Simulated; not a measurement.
# 8 CF4 in a periodic box: molecular dynamics

Purpose: to see how the packed molecules move, order and perhaps react. The start is relaxed first. Runs: 300 steps of 1 fs under a Langevin thermostat at 400 K; 200 steps of 1 fs under a Nosé-Hoover thermostat at 400 K. The molecules were packed at random to 2.007 g/cm³.

All numbers below are computed with an electronic-structure code (DFT r2SCAN+D3(BJ), plane waves, PAW, scalar-relativistic, no spin polarisation).

1 further run of the same task is left out (it didn't finish).

### Step 1. The system as given

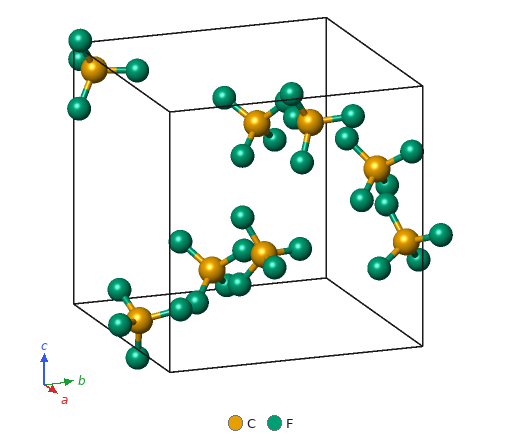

Start, viewed slightly off an axis; carbon amber, fluorine teal. Each atom of the cell is drawn once.

Its coordinates follow in the input file.

### Step 2. Preparing the start

File input.yaml:

```yaml
accuracy: low
crystal:
  lattice:
    - [8.351038, 0.0, 0.0]
    - [0.0, 8.351038, 0.0]
    - [0.0, 0.0, 8.351038]
  atoms:
    - { symbol: C, position: [0.68309, 0.4663271, 0.3058817] }
    - { symbol: F, position: [0.6159253, 0.3944602, 0.1807447] }
    - { symbol: F, position: [0.8409884, 0.4472624, 0.2995687] }
    - { symbol: F, position: [0.6482349, 0.6216057, 0.3028987] }
    - { symbol: F, position: [0.6272114, 0.4019801, 0.4403149] }
    - { symbol: C, position: [0.0664816, 0.0284961, 0.8973917] }
    - { symbol: F, position: [0.1242095, 0.1768062, 0.8947781] }
    - { symbol: F, position: [0.1186395, -0.0509973, 0.7697376] }
    - { symbol: F, position: [0.1156777, -0.0452654, 1.0295817] }
    - { symbol: F, position: [-0.0926004, 0.033441, 0.8954693] }
    - { symbol: C, position: [0.2753338, 0.5932037, 0.6889354] }
    - { symbol: F, position: [0.3656573, 0.6758179, 0.7906791] }
    - { symbol: F, position: [0.1727973, 0.5027432, 0.7704117] }
    - { symbol: F, position: [0.1947407, 0.6939289, 0.5956917] }
    - { symbol: F, position: [0.36814, 0.5003247, 0.5989592] }
    - { symbol: C, position: [0.5350113, 0.9689146, 0.5456706] }
    - { symbol: F, position: [0.6247384, 1.0735325, 0.6252906] }
    - { symbol: F, position: [0.4509114, 0.8817358, 0.648929] }
    - { symbol: F, position: [0.4356556, 1.0470374, 0.4489209] }
    - { symbol: F, position: [0.6287396, 0.8733527, 0.459542] }
    - { symbol: C, position: [0.9738476, 0.9177948, 0.3856996] }
    - { symbol: F, position: [0.8867661, 0.8728208, 0.5111164] }
    - { symbol: F, position: [0.8828717, 1.0010176, 0.285039] }
    - { symbol: F, position: [1.0950342, 1.0084431, 0.435014] }
    - { symbol: F, position: [1.0307185, 0.7888976, 0.311629] }
    - { symbol: C, position: [0.5986267, 0.0048498, 0.0765734] }
    - { symbol: F, position: [0.7045174, -0.1119158, 0.098668] }
    - { symbol: F, position: [0.468425, -0.0244896, 0.1633025] }
    - { symbol: F, position: [0.6623547, 0.1435222, 0.121783] }
    - { symbol: F, position: [0.5592096, 0.0122824, -0.07746] }
    - { symbol: C, position: [0.2162089, 0.4378359, 0.1267825] }
    - { symbol: F, position: [0.3105133, 0.5287343, 0.2172223] }
    - { symbol: F, position: [0.1235954, 0.3481413, 0.2201251] }
    - { symbol: F, position: [0.1250631, 0.5307003, 0.0351098] }
    - { symbol: F, position: [0.3056637, 0.3437676, 0.0346727] }
    - { symbol: C, position: [0.8283676, 0.5938258, 0.8382474] }
    - { symbol: F, position: [0.8640103, 0.5060956, 0.9661858] }
    - { symbol: F, position: [0.6708613, 0.5926621, 0.8153207] }
    - { symbol: F, position: [0.8775457, 0.7434661, 0.8611496] }
    - { symbol: F, position: [0.901053, 0.5330794, 0.7103337] }
basis:
  ecutwfc: 500.0
kpoints:
  mp_grid: { grid: [1, 1, 1] }
hamiltonian:
  xc: r2scan
  dispersion: d3bj
scf:
  occupations: { method: fermi_dirac, width: 0.02 }
  lower_state_search: "off"
relax:
  f_tol: 0.3
  max_steps: 15
  adjacent_minimum: "off"
```

Launch:

```console
dft run input.yaml --threads 4 --pin off --max-ram 10240MiB --backend cpu --events-out ev --progress --plain --runs-dir out
```

Output, shortened:

```text
Warning: the engine holds no damping parameters fitted to this dispersion correction and functional, so the run takes those fitted to r2scan beside the three-body term, which d3bj leaves out (hamiltonian.dispersion, under Limitations)
settings of this run that can trade accuracy for cost: accuracy: low. Do not mix this run's numbers with those of runs without the same settings; the input reference describes each key
Warning: RAYON_NUM_THREADS=4 ignored (pool sized by the plan → 4); use --threads N
[...]
Pseudopotentials: kind: paw
Pseudopotential: C, paw, valence charge 4, recommended cutoff 500 eV (meta_gga), C.paw
Pseudopotential: F, paw, valence charge 7, recommended cutoff 500 eV (meta_gga), F.paw
Functional definition: r2SCAN
[...]
Crystal: 40 atoms, lattice volume = 582.400 Å³
[...]
Symmetry: 1 space group operations
Space group: P1 (ITA 1), of the structure as read, at distance tolerance 8.4e-5 Å
k-points: 1
[...]
SCF iter   1: F=-27911.209423 eV  HF=-27911.056906 eV  |F-HF|=1.53e-1  |Δ(HF+E_count)|=         —  Δρ=1.28e-2  dr2=7.72e-1  dr2_τ=3.45e0  ethr=1.77e-3  ⟨swp⟩=6.0  Hψ=649  notcnv=0  defer=24
[...]
relax step   1: F+E_penalty+E_count = -27911.53486252 eV  Δ(F+E_penalty+E_count) = +0.000e0 eV  max|allowed force component| = 1.378e0 eV/Å  Δτ_max = 0.0000 Å  (6 SCF iters, dr2 threshold 1.00e-4 eV, accepted)
[...]
relax step   2: F+E_penalty+E_count = -27912.58314886 eV  Δ(F+E_penalty+E_count) = -1.048e0 eV  max|allowed force component| = 4.042e-1 eV/Å  Δτ_max = 0.1949 Å  (7 SCF iters, dr2 threshold 1.00e-4 eV, accepted)
[...]
SCF iter   8: F=-27912.956903 eV  HF=-27912.956903 eV  |F-HF|=1.18e-7  |Δ(HF+E_count)|=   3.71e-9  Δρ=4.61e-6  dr2=8.47e-8  dr2_τ=8.42e-9  ethr=3.91e-11  ⟨swp⟩=3.0  Hψ=669  notcnv=0
```

### Step 3. The log goes on: start relaxed

Output, continued:

```text
SCF 3 converged in 8 iterations: F = -27912.956903 eV  dr2 = 8.47e-8
relax step   3: F+E_penalty+E_count = -27912.95690329 eV  Δ(F+E_penalty+E_count) = -3.738e-1 eV  max|allowed force component| = 1.563e-1 eV/Å  Δτ_max = 0.1932 Å  (8 SCF iters, accepted)
iter 1 solved again at ethr=3.08e-4 eV; its pass at ethr=3.10e-3 eV (dr2=7.90e-1 eV) is discarded
SCF iter   1: F=-27912.840319 eV  HF=-27912.542909 eV  |F-HF|=2.97e-1  |Δ(HF+E_count)|=         —  Δρ=3.13e-2  dr2=7.91e-1  dr2_τ=1.85e1  ethr=3.08e-4  ⟨swp⟩=1.0  Hψ=581  notcnv=0  defer=13
automatic band count: iteration 1 solves 148 bands in place of 168: the levels show a gap, and the empty bands left out lie too high to hold charge; the band table lists the bands solved (type scf.n_extra_bands for more)
preconditioner: auto → Resta (q_TF=auto, 2.379 Å⁻¹)  ε∞=2.3  [insulator: Δε(μ)=9.945 eV  Ē_g=21.273 eV  σ=0.020 eV  W_gap=1.00  n_scr=122 (ndim 8)  ℏωp=24.6 eV  f_vac=0.369  D(μ)=0.00/eV (n_scr^D=0)  ε∞_Penn≈2.3]
SCF iter   2: F=-27913.114222 eV  HF=-27912.963626 eV  |F-HF|=1.51e-1  |Δ(HF+E_count)|=   4.21e-1  Δρ=1.54e-2  dr2=1.75e-1  dr2_τ=6.98e-2  ethr=3.08e-4  ⟨swp⟩=5.0  Hψ=288  notcnv=0  defer=13
SCF iter   3: F=-27913.120053 eV  HF=-27913.127322 eV  |F-HF|=7.27e-3  |Δ(HF+E_count)|=   1.64e-1  Δρ=3.16e-3  dr2=2.00e-2  dr2_τ=3.57e-3  ethr=6.84e-5  ⟨swp⟩=3.0  Hψ=266  notcnv=0  defer=13
SCF iter   4: F=-27913.128258 eV  HF=-27913.127497 eV  |F-HF|=7.61e-4  |Δ(HF+E_count)|=   1.75e-4  Δρ=7.12e-4  dr2=8.50e-4  dr2_τ=2.36e-4  ethr=7.81e-6  ⟨swp⟩=2.0  Hψ=272  notcnv=0  defer=13
SCF iter   5: F=-27913.128328 eV  HF=-27913.128233 eV  |F-HF|=9.44e-5  |Δ(HF+E_count)|=   7.36e-4  Δρ=2.41e-4  dr2=1.10e-4  dr2_τ=2.72e-5  ethr=3.32e-7  ⟨swp⟩=2.0  Hψ=266  notcnv=0  defer=13
SCF iter   6: F=-27913.128317 eV  HF=-27913.128312 eV  |F-HF|=4.31e-6  |Δ(HF+E_count)|=   7.92e-5  Δρ=3.80e-5  dr2=5.02e-6  dr2_τ=9.17e-7  ethr=4.29e-8  ⟨swp⟩=2.0  Hψ=232  notcnv=0  defer=13
SCF iter   7: F=-27913.129655 eV  HF=-27913.129655 eV  |F-HF|=5.21e-7  |Δ(HF+E_count)|=   1.34e-3  Δρ=2.19e-5  dr2=1.49e-6  dr2_τ=1.54e-7  ethr=1.96e-9  ⟨swp⟩=2.0  Hψ=275  notcnv=0  defer=13
SCF iter   8: F=-27913.129656 eV  HF=-27913.129655 eV  |F-HF|=9.92e-8  |Δ(HF+E_count)|=   7.94e-9  Δρ=5.35e-6  dr2=1.09e-7  dr2_τ=1.11e-8  ethr=5.83e-10  ⟨swp⟩=2.0  Hψ=261  notcnv=0  defer=13
SCF iter   9: F=-27913.129656 eV  HF=-27913.129656 eV  |F-HF|=4.17e-9  |Δ(HF+E_count)|=   1.20e-7  Δρ=8.44e-7  dr2=3.56e-9  dr2_τ=4.19e-10  ethr=3.91e-11  ⟨swp⟩=4.0  Hψ=504  notcnv=0
SCF 4 converged in 9 iterations: F = -27913.129656 eV  dr2 = 3.56e-9
relax step   4: F+E_penalty+E_count = -27913.12965556 eV  Δ(F+E_penalty+E_count) = -1.728e-1 eV  max|allowed force component| = 2.682e-1 eV/Å  Δτ_max = 0.1942 Å  (9 SCF iters, accepted)
iter 1 solved again at ethr=1.36e-12 eV; its pass at ethr=3.10e-3 eV (dr2=3.47e-9 eV) is discarded
SCF iter   1: F=-27913.129656 eV  HF=-27913.129656 eV  |F-HF|=4.15e-9  |Δ(HF+E_count)|=         —  Δρ=8.44e-7  dr2=3.56e-9  dr2_τ=4.18e-10  ethr=1.36e-12  ⟨swp⟩=2.0  Hψ=647  notcnv=0  defer=33
preconditioner: auto → Resta (q_TF=auto, 2.379 Å⁻¹)  ε∞=2.2  [insulator: Δε(μ)=10.119 eV  Ē_g=22.178 eV  σ=0.020 eV  W_gap=1.00  n_scr=122 (ndim 8)  ℏωp=24.6 eV  f_vac=0.368  D(μ)=0.00/eV (n_scr^D=0)  ε∞_Penn≈2.2]
SCF iter   2: F=-27913.129656 eV  HF=-27913.129656 eV  |F-HF|=2.20e-9  |Δ(HF+E_count)|=   2.70e-9  Δρ=3.96e-7  dr2=1.08e-9  dr2_τ=7.82e-11  ethr=1.36e-12  ⟨swp⟩=3.0  Hψ=319  notcnv=0
SCF 5 converged in 2 iterations: F = -27913.129656 eV  dr2 = 1.08e-9
SCF converged after 2 iterations
Free energy (F): -27913.129656 eV
Harris-Foulkes:  -27913.129656 eV  (|F-HF|=2.20e-9)
Internal energy: -27913.129656 eV  (E = F + TS)
E sigma→0 (E₀):  -27913.129656 eV
Fermi energy:    0.797244 eV
--- Per-component energies (eV) ---
  E_band       = -3150.826335
  E_kinetic    = 7349.931130
  E_local      = -28757.910603  (includes V_loc(G=0)·N_el)
  E_nonlocal   = 2526.739529
  E_hartree    = 10947.435678
  E_xc         = -2877.376540
  E_vxc        = -4204.412305  (∫ρ·V_xc dr)
  E_paw        = -7300.973568  (= ΣΔE_a)
  E_vpaw       = -2270.649936  (= ΣTr[D̂ρ^β])
  E_aug_tail   = 0.033641  (compensation charges beyond the density's cutoff)
  E_vtau       = 310.570882  (kinetic-family band-sum trace: ∫τ·v_τ [+ j·A + Jᵃ·Aᵃ] dr)
  E_ewald      = -9799.066750
  E_disp       = -0.739454  (pairwise vdW)
  E_core_change = -1.202719  (= ΣΔE_core)
  E_smearing   = -0.000000  (= −TS)
  E_closure    = 0.000000  (closes the sum)
  Σ components = -27913.129656   (vs F -27913.129656, Δ=0.00e0)
--- Forces (eV/Å), atoms counted from 1 ---
  atom   1  C     -0.02901307     0.01169767     0.04609663
  atom   2  F      0.06452907     0.04249399     0.05651265
  atom   3  F      0.03210437    -0.00153365    -0.02021245
  atom   4  F      0.03199062    -0.09289489     0.10002907
  atom   5  F      0.00594987     0.04325947    -0.13170524
  atom   6  C      0.00408995    -0.00063208     0.00610564
  atom   7  F      0.03574829     0.04029327     0.03008245
  atom   8  F      0.00444429    -0.01104955    -0.03674862
  atom   9  F     -0.02076664     0.00964543     0.02798753
  atom  10  F     -0.04812941    -0.01403642    -0.00510752
  atom  11  C      0.10422490    -0.04824347     0.03175003
  atom  12  F     -0.11999457    -0.13832198    -0.15380599
  atom  13  F      0.10828702     0.05807148    -0.07434561
  atom  14  F      0.01752300    -0.02176478     0.01699116
  atom  15  F     -0.13422898     0.13140355     0.18311527
  atom  16  C      0.03224000     0.10801874    -0.01922082
  atom  17  F     -0.15802062    -0.15742030    -0.11441569
  atom  18  F     -0.01012294     0.12436637    -0.03434791
  atom  19  F      0.13901059    -0.07217284     0.10215995
  atom  20  F     -0.04568182     0.13925074    -0.00624023
  atom  21  C     -0.00489481    -0.00703524    -0.05230113
  atom  22  F     -0.00361294    -0.00318778    -0.00727177
  atom  23  F      0.04160252    -0.01944753     0.05698092
  atom  24  F      0.02472786    -0.04534693    -0.03086132
  atom  25  F     -0.03390166     0.06303597     0.03488557
  atom  26  C     -0.05465859     0.00918358    -0.01829376
  atom  27  F      0.01306602    -0.04891046    -0.01291147
  atom  28  F     -0.03000344    -0.01553799    -0.01152724
  atom  29  F     -0.05013611    -0.03365472     0.03694740
  atom  30  F      0.00645189    -0.01441012    -0.00346398
  atom  31  C      0.01956783    -0.07329680     0.01795918
  atom  32  F      0.00863813    -0.04950589     0.02742733
  atom  33  F      0.12721486     0.09963564    -0.08824893
  atom  34  F      0.01255580    -0.07787936     0.02565965
  atom  35  F     -0.10643422     0.12201360     0.08904979
  atom  36  C     -0.07731553     0.03265801    -0.04333323
  atom  37  F     -0.05699418    -0.00537117    -0.14105699
  atom  38  F      0.26817894    -0.00999383     0.04359725
  atom  39  F     -0.04725935    -0.18348792    -0.08962574
  atom  40  F     -0.07105457     0.11008065     0.16164417
  max |Σ_I F_I| component: 7.76e-5 eV/Å
--- Relaxed structure (4 steps of the walk, 4 accepted, 0 SCFs on fresh bases) ---
  F+E_penalty+E_count = -27913.12965556 eV   max|allowed force component| = 2.682e-1 eV/Å
  atoms:
    - { symbol: C, position: [0.6991613433642542, 0.4701256290719237, 0.3172348070865644] }
    - { symbol: F, position: [0.6314682678746859, 0.41556365314903915, 0.18499043848910876] }
    - { symbol: F, position: [0.8558923565273341, 0.4485990530420592, 0.3097594115324917] }
    - { symbol: F, position: [0.667769378645395, 0.6248983015801874, 0.3317335071318262] }
    - { symbol: F, position: [0.6417183641793207, 0.3916450327547865, 0.4426270932811959] }
    - { symbol: C, position: [0.06641993028308722, 0.03806892228204424, 0.8947092522125303] }
    - { symbol: F, position: [0.12604535726100324, 0.18469484822785925, 0.891759099673586] }
    - { symbol: F, position: [0.12162443754470738, -0.043470565972703164, 0.7710741306100206] }
    - { symbol: F, position: [0.11005352557484664, -0.03458217975364549, 1.0285198891135638] }
    - { symbol: F, position: [-0.09167894219428303, 0.04651761785814985, 0.8873593437720838] }
    - { symbol: C, position: [0.27121282824982196, 0.5767926197365738, 0.6878745952245212] }
    - { symbol: F, position: [0.33592937329323463, 0.6630086908646311, 0.8047200255892685] }
    - { symbol: F, position: [0.17301060690243447, 0.4690712681448441, 0.750430296119017] }
    - { symbol: F, position: [0.18996995233502065, 0.6718208657737959, 0.5904608803436837] }
    - { symbol: F, position: [0.3851615973035681, 0.5025704632016694, 0.605689247225585] }
    - { symbol: C, position: [0.5243325409783105, 1.0116291077180974, 0.5336568925047424] }
    - { symbol: F, position: [0.6295879829914246, 1.0969757397964837, 0.617010388618238] }
    - { symbol: F, position: [0.4348904648537602, 0.9248976900226097, 0.6313887553091982] }
    - { symbol: F, position: [0.4318112887552135, 1.1097743706304803, 0.44983837079799616] }
    - { symbol: F, position: [0.6015825288487904, 0.9135905468895362, 0.43586450975990076] }
    - { symbol: C, position: [0.9943898441942914, 0.9159749773081615, 0.38843249564990445] }
    - { symbol: F, position: [0.9169248077965245, 0.8689922154847572, 0.5184381229833855] }
    - { symbol: F, position: [0.899850037300921, 1.0084814442465877, 0.3007706062337535] }
    - { symbol: F, position: [1.1230021249862039, 0.9983578138754343, 0.43019418076817423] }
    - { symbol: F, position: [1.0373044003932734, 0.7886234893177377, 0.3040716140758629] }
    - { symbol: C, position: [0.5759134494717689, -0.025204807003959686, 0.07011949623831604] }
    - { symbol: F, position: [0.6754090820522801, -0.14689657008326734, 0.08895967966518661] }
    - { symbol: F, position: [0.44078901734022535, -0.05457138371611352, 0.14757806312708596] }
    - { symbol: F, position: [0.6422531433552535, 0.10708811245167214, 0.12623621443779223] }
    - { symbol: F, position: [0.5441431122617295, -0.0062356860250317725, -0.08378815456614512] }
    - { symbol: C, position: [0.23762319523923875, 0.4481262843812536, 0.15903029780629405] }
    - { symbol: F, position: [0.3219261873280441, 0.5390094593397456, 0.2580609456671649] }
    - { symbol: F, position: [0.1576709454651325, 0.3387987631025197, 0.24223149566275] }
    - { symbol: F, position: [0.1360401115133718, 0.5397679981112888, 0.0793722753542917] }
    - { symbol: F, position: [0.33552702788342725, 0.3751249813456112, 0.057339972105859525] }
    - { symbol: C, position: [0.8081563423387655, 0.5754554454082411, 0.8144884916789769] }
    - { symbol: F, position: [0.8458967900043779, 0.4776672294785207, 0.9332048184809679] }
    - { symbol: F, position: [0.6505189881401598, 0.5960962420294148, 0.8102256732211431] }
    - { symbol: F, position: [0.879101019915142, 0.7158749635677679, 0.8378547242630502] }
    - { symbol: F, position: [0.8564342894479382, 0.5135161523612365, 0.676389852751064] }
settings of this run that can trade accuracy for cost: accuracy: low. Do not mix this run's numbers with those of runs without the same settings; the input reference describes each key
```

Wall time 13 s (4 threads of AMD EPYC 9R45 (Zen 5), shared host); peak memory 1.1 GiB.

The steps of the relaxation:

```csv
step,energy from step 1 (eV/cell),largest force component (eV/Å)
1,0.0000,1.3780
2,-1.0483,0.4042
3,-1.4220,0.1563
4,-1.5948,0.2682
```

Step 1 is the start.

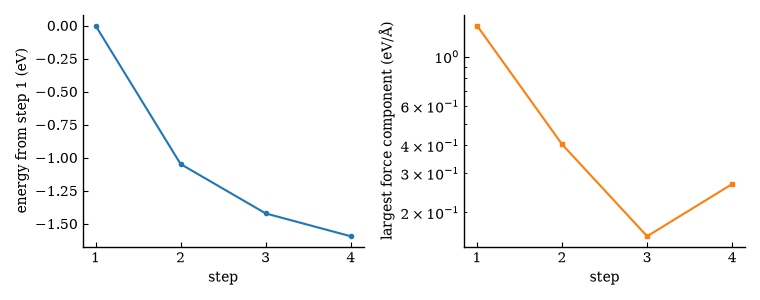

Energy and largest force along the relaxation.

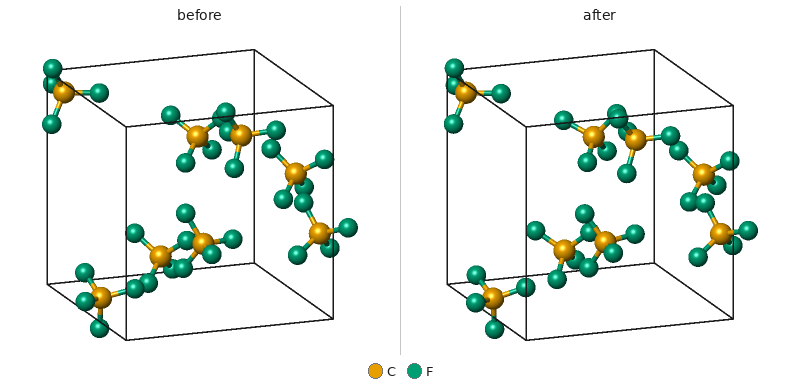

Before and after, at one scale. Each atom of the cell is drawn once.

The atom that moved most is F19, by 0.52 Å.

(Continued in part 2 of 3.)
